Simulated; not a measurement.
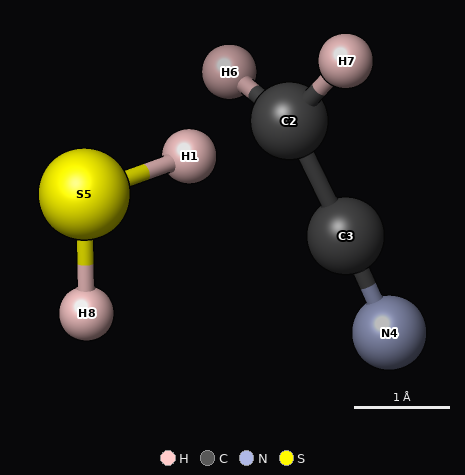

The structure as given in the input (ball-and-stick view, seen at a tilt; atoms are numbered from 1 in the order of the input).

Molecular dynamics, with input and output: C$_{2}$H$_{4}$NS (part 1 of 3)

The run: molecular dynamics of C$_{2}$H$_{4}$NS, multiplicity 2. Method and program: UKS PBE0-D4/def2-SVPD.

It belongs to a series of runs on one base structure; here: dynamics from the highest image of the converged band. Figures and captions count atoms from 1; the log counts them from 0 in places.

## Input file
```yaml
crystal:
  periodic: [false, false, false]
  atoms:
    - { symbol: H, position_ang: [0.791569, 0.059113, 0.412297] }
    - { symbol: C, position_ang: [-0.426204, 0.805743, -0.003457] }
    - { symbol: C, position_ang: [-1.156868, -0.069855, -0.832899] }
    - { symbol: "N", position_ang: [-1.731227, -0.823077, -1.508842] }
    - { symbol: S, position_ang: [1.952391, -0.731592, 0.887164] }
    - { symbol: H, position_ang: [-0.839418, 1.004027, 0.989] }
    - { symbol: H, position_ang: [0.084786, 1.636924, -0.497526] }
    - { symbol: H, position_ang: [1.32487, -1.881282, 0.55436] }
magnetization:
  spin_polarized: true
  initial_magnetization: 1
basis:
  gaussian: { orbitals: def2-SVPD }
hamiltonian:
  xc: pbe0
  dispersion: d4
md:
  timestep: 0.5
  n_steps: 200
  ensemble: nve
  temperature: 100.0
  initial_velocities: maxwell_boltzmann
  seed: 5188
```

Launched with:
```bash
dft run input.yaml --threads 4 --pin off --max-ram 5120MiB --backend cpu --events-out ev --progress --plain --runs-dir out
```

## Output
```
Engine: dft, aarch64-unknown-linux-gnu
Functional definition: PBE0
  parameter a = 0.25
  parameter kappa = 0.804
  parameter beta = 0.06672455060314922
  exchange = (1 - a)*pbe_x(kappa = kappa, mu = beta*pi^2/3) + a*exact_x
  correlation = pbe_c(beta = beta)
1044 factors; their error is unknown
mean field evaluation 1: about -14440.1641 eV, gradient 3.4e1 eV
mean field evaluation 2: about -14423.4249 eV, gradient 6.1e1 eV
mean field evaluation 4: about -14447.4361 eV, gradient 9.8e0 eV
mean field evaluation 8: about -14448.0693 eV, gradient 3.1e-1 eV
mean field evaluation 16: about -14448.1465 eV, gradient 3.4e-3 eV
mean field -14448.14647031 eV, -530.9595894786 hartree, gradient 2.6e-5 eV, S^2 0.767416; 2 other end points of the search recorded, 0 dependent functions left out
the calculation of the forces begins
reference -14448.14651100 eV, -530.9595909739 hartree; 20, 19 occupied and 99, 100 virtual orbitals, 1044 factors
md step     0: t =     0.00 fs  T =   100.0 K  F+E_penalty+E_count = -14448.26001715 eV  E_kin = 0.077556 eV  conserved = -14448.18246115 eV  (48 SCF iters)
these checks for a lower state are left out or cut short: starts, cluster_reference, orbital_swaps, neighbouring_geometries, increment
1044 factors; their error is unknown
mean field evaluation 32: about -14448.1443 eV, gradient 1.2e-1 eV
mean field -14448.14433014 eV, -530.9595108286 hartree, gradient 2.6e-5 eV, S^2 0.766961; 0 other end points of the search recorded, 0 dependent functions left out
the calculation of the forces begins
reference -14448.14437080 eV, -530.9595123227 hartree; 20, 19 occupied and 99, 100 virtual orbitals, 1044 factors
md step     1: t =     0.50 fs  T =    97.3 K  F+E_penalty+E_count = -14448.25789727 eV  E_kin = 0.075461 eV  conserved = -14448.18243598 eV  (41 SCF iters)
[... from here on the SCF iterations and repeated set-up lines of each step are left out, up to the last step ...]
md step     2: t =     1.00 fs  T =    89.5 K  F+E_penalty+E_count = -14448.25178332 eV  E_kin = 0.069418 eV  conserved = -14448.18236511 eV  (40 SCF iters)
md step     3: t =     1.50 fs  T =    78.1 K  F+E_penalty+E_count = -14448.24279708 eV  E_kin = 0.060533 eV  conserved = -14448.18226370 eV  (40 SCF iters)
md step     4: t =     2.00 fs  T =    65.0 K  F+E_penalty+E_count = -14448.23254362 eV  E_kin = 0.050391 eV  conserved = -14448.18215264 eV  (40 SCF iters)
md step     5: t =     2.50 fs  T =    52.5 K  F+E_penalty+E_count = -14448.22278098 eV  E_kin = 0.040727 eV  conserved = -14448.18205416 eV  (41 SCF iters)
md step     6: t =     3.00 fs  T =    42.7 K  F+E_penalty+E_count = -14448.21506812 eV  E_kin = 0.033081 eV  conserved = -14448.18198739 eV  (40 SCF iters)
md step     7: t =     3.50 fs  T =    36.7 K  F+E_penalty+E_count = -14448.21046234 eV  E_kin = 0.028498 eV  conserved = -14448.18196444 eV  (41 SCF iters)
md step     8: t =     4.00 fs  T =    35.3 K  F+E_penalty+E_count = -14448.20932875 eV  E_kin = 0.027341 eV  conserved = -14448.18198785 eV  (40 SCF iters)
md step     9: t =     4.50 fs  T =    37.7 K  F+E_penalty+E_count = -14448.21130125 eV  E_kin = 0.029251 eV  conserved = -14448.18205008 eV  (39 SCF iters)
md step    10: t =     5.00 fs  T =    42.9 K  F+E_penalty+E_count = -14448.21540227 eV  E_kin = 0.033267 eV  conserved = -14448.18213525 eV  (40 SCF iters)
md step    11: t =     5.50 fs  T =    49.1 K  F+E_penalty+E_count = -14448.22029409 eV  E_kin = 0.038071 eV  conserved = -14448.18222262 eV  (40 SCF iters)
md step    12: t =     6.00 fs  T =    54.6 K  F+E_penalty+E_count = -14448.22460560 eV  E_kin = 0.042314 eV  conserved = -14448.18229126 eV  (39 SCF iters)
md step    13: t =     6.50 fs  T =    57.9 K  F+E_penalty+E_count = -14448.22726133 eV  E_kin = 0.044936 eV  conserved = -14448.18232486 eV  (40 SCF iters)
md step    14: t =     7.00 fs  T =    58.6 K  F+E_penalty+E_count = -14448.22773736 eV  E_kin = 0.045421 eV  conserved = -14448.18231604 eV  (40 SCF iters)
md step    15: t =     7.50 fs  T =    56.6 K  F+E_penalty+E_count = -14448.22617866 eV  E_kin = 0.043911 eV  conserved = -14448.18226740 eV  (40 SCF iters)
md step    16: t =     8.00 fs  T =    53.1 K  F+E_penalty+E_count = -14448.22334831 eV  E_kin = 0.041155 eV  conserved = -14448.18219302 eV  (40 SCF iters)
md step    17: t =     8.50 fs  T =    49.4 K  F+E_penalty+E_count = -14448.22041022 eV  E_kin = 0.038297 eV  conserved = -14448.18211352 eV  (41 SCF iters)
md step    18: t =     9.00 fs  T =    47.1 K  F+E_penalty+E_count = -14448.21860793 eV  E_kin = 0.036558 eV  conserved = -14448.18205021 eV  (39 SCF iters)
md step    19: t =     9.50 fs  T =    47.6 K  F+E_penalty+E_count = -14448.21893382 eV  E_kin = 0.036916 eV  conserved = -14448.18201811 eV  (42 SCF iters)
md step    20: t =    10.00 fs  T =    51.4 K  F+E_penalty+E_count = -14448.22189297 eV  E_kin = 0.039871 eV  conserved = -14448.18202160 eV  (43 SCF iters)
md step    21: t =    10.50 fs  T =    58.5 K  F+E_penalty+E_count = -14448.22743080 eV  E_kin = 0.045376 eV  conserved = -14448.18205451 eV  (43 SCF iters)
md step    22: t =    11.00 fs  T =    68.2 K  F+E_penalty+E_count = -14448.23502879 eV  E_kin = 0.052926 eV  conserved = -14448.18210292 eV  (43 SCF iters)
md step    23: t =    11.50 fs  T =    79.6 K  F+E_penalty+E_count = -14448.24391636 eV  E_kin = 0.061765 eV  conserved = -14448.18215135 eV  (54 SCF iters)
md step    24: t =    12.00 fs  T =    91.7 K  F+E_penalty+E_count = -14448.25331324 eV  E_kin = 0.071126 eV  conserved = -14448.18218700 eV  (43 SCF iters)
md step    25: t =    12.50 fs  T =   103.7 K  F+E_penalty+E_count = -14448.26263332 eV  E_kin = 0.080431 eV  conserved = -14448.18220245 eV  (43 SCF iters)
md step    26: t =    13.00 fs  T =   115.3 K  F+E_penalty+E_count = -14448.27161373 eV  E_kin = 0.089419 eV  conserved = -14448.18219445 eV  (42 SCF iters)
md step    27: t =    13.50 fs  T =   126.6 K  F+E_penalty+E_count = -14448.28037484 eV  E_kin = 0.098212 eV  conserved = -14448.18216332 eV  (44 SCF iters)
md step    28: t =    14.00 fs  T =   138.4 K  F+E_penalty+E_count = -14448.28942692 eV  E_kin = 0.107315 eV  conserved = -14448.18211147 eV  (44 SCF iters)
md step    29: t =    14.50 fs  T =   151.6 K  F+E_penalty+E_count = -14448.29963909 eV  E_kin = 0.117595 eV  conserved = -14448.18204450 eV  (43 SCF iters)
md step    30: t =    15.00 fs  T =   167.9 K  F+E_penalty+E_count = -14448.31215809 eV  E_kin = 0.130184 eV  conserved = -14448.18197385 eV  (43 SCF iters)
md step    31: t =    15.50 fs  T =   188.7 K  F+E_penalty+E_count = -14448.32823772 eV  E_kin = 0.146316 eV  conserved = -14448.18192180 eV  (43 SCF iters)
md step    32: t =    16.00 fs  T =   215.3 K  F+E_penalty+E_count = -14448.34891193 eV  E_kin = 0.166985 eV  conserved = -14448.18192651 eV  (43 SCF iters)
md step    33: t =    16.50 fs  T =   248.1 K  F+E_penalty+E_count = -14448.37444342 eV  E_kin = 0.192399 eV  conserved = -14448.18204397 eV  (43 SCF iters)
md step    34: t =    17.00 fs  T =   285.2 K  F+E_penalty+E_count = -14448.40353344 eV  E_kin = 0.221194 eV  conserved = -14448.18233924 eV  (45 SCF iters)
md step    35: t =    17.50 fs  T =   321.8 K  F+E_penalty+E_count = -14448.43243771 eV  E_kin = 0.249580 eV  conserved = -14448.18285787 eV  (46 SCF iters)
md step    36: t =    18.00 fs  T =   349.3 K  F+E_penalty+E_count = -14448.45443554 eV  E_kin = 0.270868 eV  conserved = -14448.18356765 eV  (46 SCF iters)
md step    37: t =    18.50 fs  T =   356.2 K  F+E_penalty+E_count = -14448.46050908 eV  E_kin = 0.276228 eV  conserved = -14448.18428149 eV  (49 SCF iters)
md step    38: t =    19.00 fs  T =   332.3 K  F+E_penalty+E_count = -14448.44231371 eV  E_kin = 0.257696 eV  conserved = -14448.18461779 eV  (47 SCF iters)
md step    39: t =    19.50 fs  T =   275.5 K  F+E_penalty+E_count = -14448.39780499 eV  E_kin = 0.213670 eV  conserved = -14448.18413495 eV  (64 SCF iters)
md step    40: t =    20.00 fs  T =   199.3 K  F+E_penalty+E_count = -14448.33727144 eV  E_kin = 0.154543 eV  conserved = -14448.18272854 eV  (61 SCF iters)
md step    41: t =    20.50 fs  T =   132.7 K  F+E_penalty+E_count = -14448.28395199 eV  E_kin = 0.102904 eV  conserved = -14448.18104826 eV  (61 SCF iters)
md step    42: t =    21.00 fs  T =   107.8 K  F+E_penalty+E_count = -14448.26383847 eV  E_kin = 0.083572 eV  conserved = -14448.18026676 eV  (61 SCF iters)
md step    43: t =    21.50 fs  T =   138.8 K  F+E_penalty+E_count = -14448.28869922 eV  E_kin = 0.107675 eV  conserved = -14448.18102398 eV  (60 SCF iters)
md step    44: t =    22.00 fs  T =   211.9 K  F+E_penalty+E_count = -14448.34706777 eV  E_kin = 0.164336 eV  conserved = -14448.18273179 eV  (60 SCF iters)
md step    45: t =    22.50 fs  T =   294.4 K  F+E_penalty+E_count = -14448.41254811 eV  E_kin = 0.228331 eV  conserved = -14448.18421737 eV  (83 SCF iters)
md step    46: t =    23.00 fs  T =   355.9 K  F+E_penalty+E_count = -14448.46080073 eV  E_kin = 0.276009 eV  conserved = -14448.18479164 eV  (65 SCF iters)
md step    47: t =    23.50 fs  T =   381.4 K  F+E_penalty+E_count = -14448.48031399 eV  E_kin = 0.295793 eV  conserved = -14448.18452148 eV  (48 SCF iters)
md step    48: t =    24.00 fs  T =   372.0 K  F+E_penalty+E_count = -14448.47234948 eV  E_kin = 0.288518 eV  conserved = -14448.18383140 eV  (47 SCF iters)
md step    49: t =    24.50 fs  T =   337.9 K  F+E_penalty+E_count = -14448.44517143 eV  E_kin = 0.262070 eV  conserved = -14448.18310155 eV  (49 SCF iters)
md step    50: t =    25.00 fs  T =   291.3 K  F+E_penalty+E_count = -14448.40842331 eV  E_kin = 0.225897 eV  conserved = -14448.18252634 eV  (48 SCF iters)
md step    51: t =    25.50 fs  T =   242.2 K  F+E_penalty+E_count = -14448.37002057 eV  E_kin = 0.187872 eV  conserved = -14448.18214840 eV  (46 SCF iters)
md step    52: t =    26.00 fs  T =   197.7 K  F+E_penalty+E_count = -14448.33528152 eV  E_kin = 0.153346 eV  conserved = -14448.18193535 eV  (45 SCF iters)
md step    53: t =    26.50 fs  T =   161.7 K  F+E_penalty+E_count = -14448.30724600 eV  E_kin = 0.125411 eV  conserved = -14448.18183516 eV  (43 SCF iters)
md step    54: t =    27.00 fs  T =   136.1 K  F+E_penalty+E_count = -14448.28735004 eV  E_kin = 0.105546 eV  conserved = -14448.18180398 eV  (44 SCF iters)
md step    55: t =    27.50 fs  T =   121.5 K  F+E_penalty+E_count = -14448.27602993 eV  E_kin = 0.094217 eV  conserved = -14448.18181243 eV  (44 SCF iters)
md step    56: t =    28.00 fs  T =   117.7 K  F+E_penalty+E_count = -14448.27313599 eV  E_kin = 0.091293 eV  conserved = -14448.18184325 eV  (44 SCF iters)
md step    57: t =    28.50 fs  T =   124.2 K  F+E_penalty+E_count = -14448.27818163 eV  E_kin = 0.096295 eV  conserved = -14448.18188618 eV  (45 SCF iters)
md step    58: t =    29.00 fs  T =   140.0 K  F+E_penalty+E_count = -14448.29049512 eV  E_kin = 0.108561 eV  conserved = -14448.18193408 eV  (46 SCF iters)
md step    59: t =    29.50 fs  T =   164.2 K  F+E_penalty+E_count = -14448.30932990 eV  E_kin = 0.127349 eV  conserved = -14448.18198130 eV  (45 SCF iters)
md step    60: t =    30.00 fs  T =   195.9 K  F+E_penalty+E_count = -14448.33395542 eV  E_kin = 0.151930 eV  conserved = -14448.18202506 eV  (46 SCF iters)
md step    61: t =    30.50 fs  T =   234.2 K  F+E_penalty+E_count = -14448.36370806 eV  E_kin = 0.181638 eV  conserved = -14448.18206967 eV  (47 SCF iters)
md step    62: t =    31.00 fs  T =   278.3 K  F+E_penalty+E_count = -14448.39793949 eV  E_kin = 0.215806 eV  conserved = -14448.18213365 eV  (47 SCF iters)
md step    63: t =    31.50 fs  T =   326.9 K  F+E_penalty+E_count = -14448.43576686 eV  E_kin = 0.253512 eV  conserved = -14448.18225483 eV  (49 SCF iters)
md step    64: t =    32.00 fs  T =   377.9 K  F+E_penalty+E_count = -14448.47554452 eV  E_kin = 0.293054 eV  conserved = -14448.18249055 eV  (49 SCF iters)
md step    65: t =    32.50 fs  T =   427.0 K  F+E_penalty+E_count = -14448.51407345 eV  E_kin = 0.331173 eV  conserved = -14448.18290001 eV  (50 SCF iters)
md step    66: t =    33.00 fs  T =   467.2 K  F+E_penalty+E_count = -14448.54582414 eV  E_kin = 0.362325 eV  conserved = -14448.18349924 eV  (60 SCF iters, 3 dispersion substeps)
md step    67: t =    33.50 fs  T =   488.2 K  F+E_penalty+E_count = -14448.56284706 eV  E_kin = 0.378655 eV  conserved = -14448.18419249 eV  (63 SCF iters, 3 dispersion substeps)
md step    68: t =    34.00 fs  T =   479.3 K  F+E_penalty+E_count = -14448.55641212 eV  E_kin = 0.371710 eV  conserved = -14448.18470258 eV  (58 SCF iters, 3 dispersion substeps)
md step    69: t =    34.50 fs  T =   434.0 K  F+E_penalty+E_count = -14448.52122992 eV  E_kin = 0.336625 eV  conserved = -14448.18460480 eV  (57 SCF iters, 3 dispersion substeps)
md step    70: t =    35.00 fs  T =   358.4 K  F+E_penalty+E_count = -14448.46152806 eV  E_kin = 0.277942 eV  conserved = -14448.18358618 eV  (56 SCF iters, 3 dispersion substeps)
md step    71: t =    35.50 fs  T =   274.8 K  F+E_penalty+E_count = -14448.39498547 eV  E_kin = 0.213094 eV  conserved = -14448.18189173 eV  (56 SCF iters, 3 dispersion substeps)
md step    72: t =    36.00 fs  T =   216.4 K  F+E_penalty+E_count = -14448.34830708 eV  E_kin = 0.167821 eV  conserved = -14448.18048642 eV  (54 SCF iters, 3 dispersion substeps)
md step    73: t =    36.50 fs  T =   209.5 K  F+E_penalty+E_count = -14448.34285067 eV  E_kin = 0.162463 eV  conserved = -14448.18038803 eV  (52 SCF iters, 3 dispersion substeps)
md step    74: t =    37.00 fs  T =   255.9 K  F+E_penalty+E_count = -14448.38010673 eV  E_kin = 0.198455 eV  conserved = -14448.18165219 eV  (59 SCF iters, 3 dispersion substeps)
md step    75: t =    37.50 fs  T =   332.1 K  F+E_penalty+E_count = -14448.44088591 eV  E_kin = 0.257564 eV  conserved = -14448.18332146 eV  (57 SCF iters, 3 dispersion substeps)
md step    76: t =    38.00 fs  T =   405.6 K  F+E_penalty+E_count = -14448.49894971 eV  E_kin = 0.314548 eV  conserved = -14448.18440126 eV  (57 SCF iters, 3 dispersion substeps)
md step    77: t =    38.50 fs  T =   452.9 K  F+E_penalty+E_count = -14448.53581505 eV  E_kin = 0.351235 eV  conserved = -14448.18457981 eV  (55 SCF iters, 3 dispersion substeps)
md step    78: t =    39.00 fs  T =   466.9 K  F+E_penalty+E_count = -14448.54621278 eV  E_kin = 0.362093 eV  conserved = -14448.18412020 eV  (84 SCF iters, 3 dispersion substeps)
md step    79: t =    39.50 fs  T =   453.2 K  F+E_penalty+E_count = -14448.53493910 eV  E_kin = 0.351507 eV  conserved = -14448.18343160 eV  (60 SCF iters, 3 dispersion substeps)
md step    80: t =    40.00 fs  T =   423.2 K  F+E_penalty+E_count = -14448.51100809 eV  E_kin = 0.328206 eV  conserved = -14448.18280172 eV  (58 SCF iters, 3 dispersion substeps)
md step    81: t =    40.50 fs  T =   387.9 K  F+E_penalty+E_count = -14448.48321877 eV  E_kin = 0.300868 eV  conserved = -14448.18235059 eV  (62 SCF iters, 3 dispersion substeps)
md step    82: t =    41.00 fs  T =   355.9 K  F+E_penalty+E_count = -14448.45810727 eV  E_kin = 0.276023 eV  conserved = -14448.18208401 eV  (58 SCF iters, 3 dispersion substeps)
md step    83: t =    41.50 fs  T =   332.3 K  F+E_penalty+E_count = -14448.43964907 eV  E_kin = 0.257694 eV  conserved = -14448.18195495 eV  (57 SCF iters, 3 dispersion substeps)
md step    84: t =    42.00 fs  T =   319.7 K  F+E_penalty+E_count = -14448.42983125 eV  E_kin = 0.247926 eV  conserved = -14448.18190506 eV  (57 SCF iters, 3 dispersion substeps)
md step    85: t =    42.50 fs  T =   319.2 K  F+E_penalty+E_count = -14448.42946125 eV  E_kin = 0.247574 eV  conserved = -14448.18188738 eV  (57 SCF iters, 3 dispersion substeps)
md step    86: t =    43.00 fs  T =   331.3 K  F+E_penalty+E_count = -14448.43884611 eV  E_kin = 0.256967 eV  conserved = -14448.18187892 eV  (61 SCF iters, 3 dispersion substeps)
md step    87: t =    43.50 fs  T =   356.2 K  F+E_penalty+E_count = -14448.45813243 eV  E_kin = 0.276244 eV  conserved = -14448.18188885 eV  (57 SCF iters, 3 dispersion substeps)
md step    88: t =    44.00 fs  T =   393.5 K  F+E_penalty+E_count = -14448.48717171 eV  E_kin = 0.305207 eV  conserved = -14448.18196424 eV  (60 SCF iters, 3 dispersion substeps)
md step    89: t =    44.50 fs  T =   441.8 K  F+E_penalty+E_count = -14448.52483541 eV  E_kin = 0.342648 eV  conserved = -14448.18218722 eV  (62 SCF iters, 3 dispersion substeps)
md step    90: t =    45.00 fs  T =   496.7 K  F+E_penalty+E_count = -14448.56784065 eV  E_kin = 0.385185 eV  conserved = -14448.18265558 eV  (59 SCF iters, 3 dispersion substeps)
md step    91: t =    45.50 fs  T =   549.3 K  F+E_penalty+E_count = -14448.60942642 eV  E_kin = 0.425997 eV  conserved = -14448.18342950 eV  (60 SCF iters, 3 dispersion substeps)
md step    92: t =    46.00 fs  T =   585.7 K  F+E_penalty+E_count = -14448.63871319 eV  E_kin = 0.454277 eV  conserved = -14448.18443582 eV  (57 SCF iters, 3 dispersion substeps)
md step    93: t =    46.50 fs  T =   589.0 K  F+E_penalty+E_count = -14448.64217983 eV  E_kin = 0.456832 eV  conserved = -14448.18534823 eV  (94 SCF iters, 3 dispersion substeps)
md step    94: t =    47.00 fs  T =   545.9 K  F+E_penalty+E_count = -14448.60889577 eV  E_kin = 0.423341 eV  conserved = -14448.18555442 eV  (99 SCF iters, 3 dispersion substeps)
md step    95: t =    47.50 fs  T =   457.9 K  F+E_penalty+E_count = -14448.53955908 eV  E_kin = 0.355112 eV  conserved = -14448.18444663 eV  (96 SCF iters, 3 dispersion substeps)
md step    96: t =    48.00 fs  T =   351.2 K  F+E_penalty+E_count = -14448.45455015 eV  E_kin = 0.272413 eV  conserved = -14448.18213737 eV  (99 SCF iters, 3 dispersion substeps)
md step    97: t =    48.50 fs  T =   271.7 K  F+E_penalty+E_count = -14448.39073121 eV  E_kin = 0.210751 eV  conserved = -14448.17997989 eV  (59 SCF iters, 3 dispersion substeps)
md step    98: t =    49.00 fs  T =   259.5 K  F+E_penalty+E_count = -14448.38091777 eV  E_kin = 0.201226 eV  conserved = -14448.17969218 eV  (99 SCF iters, 3 dispersion substeps)
md step    99: t =    49.50 fs  T =   319.6 K  F+E_penalty+E_count = -14448.42941253 eV  E_kin = 0.247896 eV  conserved = -14448.18151637 eV  (101 SCF iters, 3 dispersion substeps)
md step   100: t =    50.00 fs  T =   418.7 K  F+E_penalty+E_count = -14448.50862377 eV  E_kin = 0.324689 eV  conserved = -14448.18393526 eV  (100 SCF iters, 3 dispersion substeps)
md step   101: t =    50.50 fs  T =   509.5 K  F+E_penalty+E_count = -14448.58054351 eV  E_kin = 0.395166 eV  conserved = -14448.18537780 eV  (99 SCF iters, 3 dispersion substeps)
md step   102: t =    51.00 fs  T =   560.5 K  F+E_penalty+E_count = -14448.62012977 eV  E_kin = 0.434677 eV  conserved = -14448.18545249 eV  (88 SCF iters, 3 dispersion substeps)
md step   103: t =    51.50 fs  T =   564.7 K  F+E_penalty+E_count = -14448.62258676 eV  E_kin = 0.437931 eV  conserved = -14448.18465567 eV  (102 SCF iters, 3 dispersion substeps)
md step   104: t =    52.00 fs  T =   533.2 K  F+E_penalty+E_count = -14448.59717243 eV  E_kin = 0.413551 eV  conserved = -14448.18362135 eV  (100 SCF iters, 3 dispersion substeps)
md step   105: t =    52.50 fs  T =   483.8 K  F+E_penalty+E_count = -14448.55798161 eV  E_kin = 0.375243 eV  conserved = -14448.18273839 eV  (103 SCF iters, 3 dispersion substeps)
md step   106: t =    53.00 fs  T =   432.8 K  F+E_penalty+E_count = -14448.51778389 eV  E_kin = 0.335647 eV  conserved = -14448.18213649 eV  (103 SCF iters, 3 dispersion substeps)
md step   107: t =    53.50 fs  T =   391.8 K  F+E_penalty+E_count = -14448.48563259 eV  E_kin = 0.303837 eV  conserved = -14448.18179593 eV  (103 SCF iters, 3 dispersion substeps)
```

The PBE0-D4/def2-SVPD dynamics run behind this (8 atoms in its input) needed 25 min of wall time on 4 threads of Arm Neoverse N1, with a peak memory of 0.44 GiB. The host was shared, so the time is rough. The program was a development build.
